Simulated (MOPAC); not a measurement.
# CH2ClNOSn (SMILES O=C=[N][SnH2][Cl]): MNDO

Aim: the adiabatic ionisation energy of CH2ClNOSn at MNDO, from 2 runs. 

The results are computed with MOPAC 23.2.5.

2 further runs of the same task are left out: 2 set aside as unsound or not needed.

## Step 1: The structure to begin with

CH2ClNOSn: 7 atoms, total charge 0, spin state singlet. SMILES: `O=C=[N][SnH2][Cl]`. All atoms were displaced at random from a relaxed shape. The run starts from this shape.

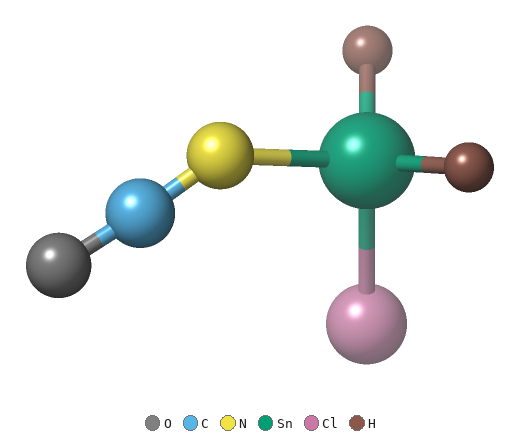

The structure, seen from a chosen angle (oxygen grey, carbon blue, nitrogen yellow, tin teal, chlorine pink, hydrogen brown).

## Step 2: A structure relaxation at MNDO

File job.mop:

```
mndo cycles=300 gnorm=0.02 ef bonds gradients disp singlet aux(precision=6) threads=1
CH2ClNOSn optimise

O     -0.328212    -2.802227    -1.057959
C     -0.094652    -1.890518    -0.358548
N      0.172593    -1.025644     0.408723
Sn     0.139773     1.004971     0.417073
Cl    -0.638233     1.663096    -1.643465
H     -0.961791     1.480170     1.610205
H      1.746793     1.502843     0.582014
```

The run is started by

```bash
$ mopac job.mop
```

job.out:

```text
MOPAC v23.2.5
MNDO CALCULATION RESULTS
[...]
 *  GNORM      - EXIT WHEN GRADIENT NORM DROPS BELOW 0.020
[...]
           Empirical Formula: C H2 N O Sn Cl  =     7 atoms
      MOLECULAR POINT GROUP   :   Cs
[...]
 CYCLE:     1 TIME:   0.000 TIME LEFT:  2.00D  GRAD.:   155.546 HEAT: -10.98742
[...]
 CYCLE:    47 TIME:   0.000 TIME LEFT:  2.00D  GRAD.:     0.098 HEAT: -17.96698
[...]
     SCF FIELD WAS ACHIEVED
[...]
                              SUM =        -17.96698 KCAL/MOL = FINAL HEAT OF FORMATION
          TOTAL ENERGY            =      -1134.76884 EV
          ELECTRONIC ENERGY       =      -2753.92275 EV
          CORE-CORE REPULSION     =       1619.15391 EV
          COSMO AREA              =        137.59 SQUARE ANGSTROMS
          COSMO VOLUME            =        128.39 CUBIC ANGSTROMS
          GRADIENT NORM           =          0.09833          =       0.03716 PER ATOM
          IONIZATION POTENTIAL    =         10.839444 EV
          HOMO LUMO ENERGIES (EV) =        -10.839 -2.606
          NO. OF FILLED LEVELS    =         14
          MOLECULAR WEIGHT        =        198.1759         POINT GROUP:  Cs
[...]
                             CARTESIAN COORDINATES
   1    O       -0.296140812    -2.976416833    -0.935385416
   2    C       -0.109430646    -1.924282447    -0.407283278
   3    N        0.138271945    -0.940989387     0.264084498
   4   Sn        0.142496573     1.010533114     0.424871141
   5   Cl       -0.626649870     1.764398257    -1.612524579
   6    H       -0.934442535     1.373224776     1.549762133
   7    H        1.672373591     1.443607748     0.593400072
           Empirical Formula: C H2 N O Sn Cl  =     7 atoms
      MOLECULAR POINT GROUP   :   Cs
[...]
              NET ATOMIC CHARGES AND DIPOLE CONTRIBUTIONS
  ATOM NO.   TYPE          CHARGE      No. of ELECS.   s-Pop       p-Pop
    1          O          -0.253770        6.2538     1.87936     4.37441
    2          C           0.417281        3.5827     1.20021     2.38251
    3          N          -0.560426        5.5604     1.58977     3.97065
    4         Sn           0.667039        3.3330     1.41504     1.91793
    5         Cl          -0.310500        7.3105     1.98447     5.32603
    6          H           0.019465        0.9805     0.98053
    7          H           0.020911        0.9791     0.97909
 DIPOLE           X         Y         Z       TOTAL
 POINT-CHG.     1.241     3.184     3.584     4.952
 HYBRID        -0.243    -0.743    -0.688     1.041
 SUM            0.998     2.441     2.896     3.917
[...]
 * JOB ENDED NORMALLY *
[...]
```

Run time: 0.08 s. Hardware: 1 thread of Intel Xeon 6975P-C (Granite Rapids), shared host.

Step by step:

```csv
step,energy from the first frame kept (eV),largest force (eV/Å)
0,0.0000,5.3221
2,-0.1779,2.0173
4,-0.2726,0.4340
6,-0.2898,0.4036
8,-0.2931,0.0777
10,-0.2957,0.1183
12,-0.2974,0.1226
14,-0.3003,0.3089
16,-0.3018,0.0466
18,-0.3022,0.0249
20,-0.3025,0.0362
22,-0.3025,0.0259
24,-0.3026,0.0267
26,-0.3026,0.0222
28,-0.3026,0.0314
30,-0.3026,0.0117
32,-0.3027,0.0088
34,-0.3027,0.0122
36,-0.3027,0.0115
38,-0.3026,0.0032
40,-0.3025,0.1549
42,-0.3026,0.1017
44,-0.3027,0.0066
46,-0.3027,0.0029
```

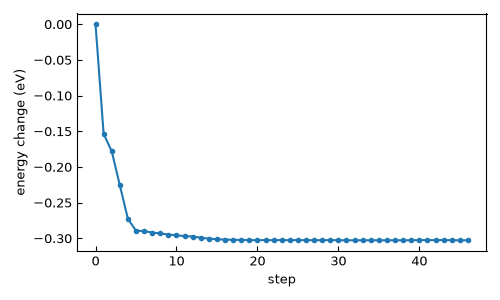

Energy along the run.

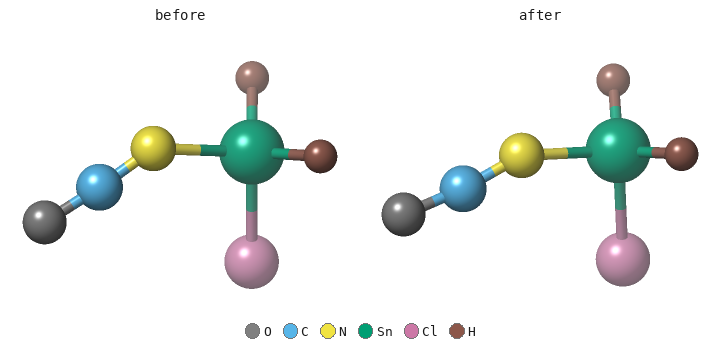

Before and after, at one scale.

After the run. Bond lengths: O1–C2 1.192 Å, C2–N3 1.216 Å, N3–Sn4 1.958 Å, Sn4–Cl5 2.305 Å, Sn4–H6 1.599 Å, Sn4–H7 1.599 Å. Angles: O1–C2–N3 172.0°, C2–N3–Sn4 148.4°, N3–Sn4–Cl5 104.6°, N3–Sn4–H6 106.4°, N3–Sn4–H7 106.3°, Cl5–Sn4–H6 108.8°, Cl5–Sn4–H7 108.9°, H6–Sn4–H7 120.6°.

## Step 3: The doublet cation: a structure relaxation at MNDO

File run.mop:

```
GNORM=0.05 CYCLES=300 DISP CHARGE=1 MNDO AUX(PRECISION=6) THREADS=1


O     -0.296141 1    -2.976417 1    -0.935385 1
C     -0.109431 1    -1.924282 1    -0.407283 1
N      0.138272 1    -0.940989 1     0.264084 1
Sn     0.142497 1     1.010533 1     0.424871 1
Cl    -0.626650 1     1.764398 1    -1.612525 1
H     -0.934443 1     1.373225 1     1.549762 1
H      1.672374 1     1.443608 1     0.593400 1
```

The run is started by

```bash
$ mopac run.mop
```

run.out:

```text
MOPAC v23.2.5
MNDO CALCULATION RESULTS
[...]
 *  GNORM      - EXIT WHEN GRADIENT NORM DROPS BELOW 0.050
[...]
           Empirical Formula: C H2 N O Sn Cl  =     7 atoms
      MOLECULAR POINT GROUP   :   Cs
[...]
 CYCLE:     1 TIME:   0.004 TIME LEFT:  2.00D  GRAD.:   105.696 HEAT:  214.1999
[...]
 CYCLE:    54 TIME:   0.000 TIME LEFT:  2.00D  GRAD.:     0.037 HEAT:  207.5705
[...]
     SCF FIELD WAS ACHIEVED
[...]
                              SUM =        207.57052 KCAL/MOL = FINAL HEAT OF FORMATION
          TOTAL ENERGY            =      -1124.98861 EV
          ELECTRONIC ENERGY       =      -2727.51187 EV
          CORE-CORE REPULSION     =       1602.52326 EV
          COSMO AREA              =        139.14 SQUARE ANGSTROMS
          COSMO VOLUME            =        129.71 CUBIC ANGSTROMS
          GRADIENT NORM           =          0.03677          =       0.01390 PER ATOM
          IONIZATION POTENTIAL    =         16.712470 EV
          ALPHA SOMO LUMO (EV)    =        -16.712 -7.387
          BETA  SOMO LUMO (EV)    =        -16.736 -8.674
          NO. OF ALPHA ELECTRONS  =         14
          NO. OF BETA  ELECTRONS  =         13
          MOLECULAR WEIGHT        =        198.1759         POINT GROUP:  Cs
[...]
                             CARTESIAN COORDINATES
   1    O       -0.280115208    -3.090602292    -0.913938978
   2    C       -0.119707357    -2.020881516    -0.439796292
   3    N        0.084165944    -0.934733183     0.147791206
   4   Sn        0.150611484     1.111800477     0.450874253
   5   Cl       -0.619240865     1.747687813    -1.595346206
   6    H       -0.963215207     1.260148969     1.608840594
   7    H        1.742471765     1.321951732     0.610572196
           Empirical Formula: C H2 N O Sn Cl  =     7 atoms
      MOLECULAR POINT GROUP   :   Cs
[...]
              NET ATOMIC CHARGES AND DIPOLE CONTRIBUTIONS
  ATOM NO.   TYPE          CHARGE      No. of ELECS.   s-Pop       p-Pop
    1          O           0.100418        5.8996     1.87795     4.02163
    2          C           0.406783        3.5932     1.20546     2.38775
    3          N          -0.199225        5.1992     1.66657     3.53265
    4         Sn           0.663569        3.3364     1.49291     1.84352
    5         Cl          -0.184948        7.1849     1.98550     5.19945
    6          H           0.106396        0.8936     0.89360
    7          H           0.107008        0.8930     0.89299
 DIPOLE           X         Y         Z       TOTAL
 POINT-CHG.     1.179    -3.889     3.001     5.052
 HYBRID        -0.253    -0.792    -0.720     1.100
 SUM            0.926    -4.682     2.280     5.289
[...]
                    (S**2)  =    0.810364
[...]
 * JOB ENDED NORMALLY *
[...]
```

Wall time 0.1 s (1 thread of Intel Xeon 6975P-C (Granite Rapids), shared host).

Step by step:

```csv
step,energy from the first frame kept (eV),largest force (eV/Å)
0,0.0000,3.2627
3,-0.2223,1.7253
6,-0.2726,0.3690
9,-0.2841,0.1003
12,-0.2852,0.0282
15,-0.2856,0.0304
18,-0.2867,0.0428
21,-0.2872,0.0410
24,-0.2874,0.0083
27,-0.2874,0.0121
30,-0.2874,0.0052
33,-0.2874,0.0180
36,-0.2874,0.0058
39,-0.2871,0.0708
42,-0.2874,0.0868
45,-0.2875,0.0218
48,-0.2875,0.0032
51,-0.2875,0.0016
53,-0.2875,0.0010
```

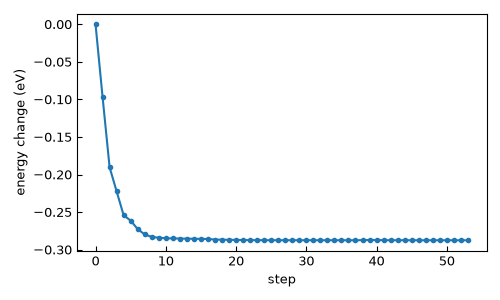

Energy along the run.

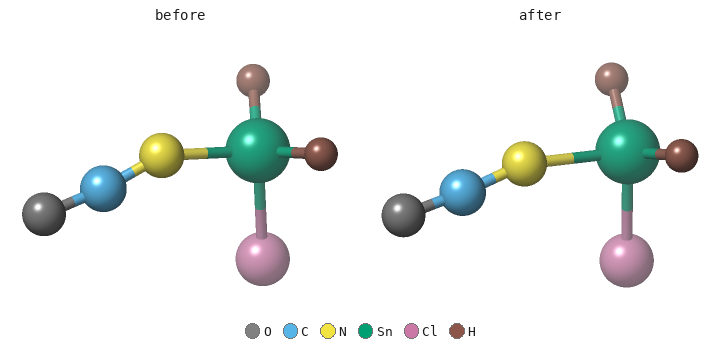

Before and after, at one scale.

After the run. Bond lengths: O1–C2 1.181 Å, C2–N3 1.252 Å, N3–Sn4 2.070 Å, Sn4–Cl5 2.277 Å, Sn4–H6 1.614 Å, Sn4–H7 1.614 Å. Angles: O1–C2–N3 175.3°, C2–N3–Sn4 158.7°, N3–Sn4–Cl5 97.7°, N3–Sn4–H6 100.0°, N3–Sn4–H7 100.1°, Cl5–Sn4–H6 112.7°, Cl5–Sn4–H7 112.7°, H6–Sn4–H7 126.7°.

## Step 4: Results

Level: MNDO.

| quantity | value |
| --- | --- |
| run 1, MNDO: total energy at the end | -41.70199 Eh |
| run 1, MNDO: dipole moment | 3.92 D |
| run 1, MNDO: HOMO energy | -10.84 eV |
| run 1, MNDO: LUMO energy | -2.61 eV |
| run 1, MNDO: HOMO–LUMO gap | 8.23 eV |
| run 1, MNDO: heat of formation | -18.0 kcal/mol |
| doublet cation: total energy at the end | -41.34257 Eh |
| doublet cation: HOMO energy (over α and β) | -16.71 eV |
| doublet cation: LUMO energy (over α and β) | -8.67 eV |
| doublet cation: heat of formation | 207.6 kcal/mol |
| doublet cation: ⟨S²⟩ | 0.810 |
| adiabatic ionisation energy (to the doublet cation, no zero-point term) | 9.780 eV |

In words: The adiabatic ionisation energy (to the doublet cation, no zero-point term) is 9.78 eV (944 kJ/mol). The optimisation (run 1, MNDO) took 46 steps and changed the energy by -0.303 eV. The optimisation (doublet cation) took 53 steps and changed the energy by -0.287 eV.
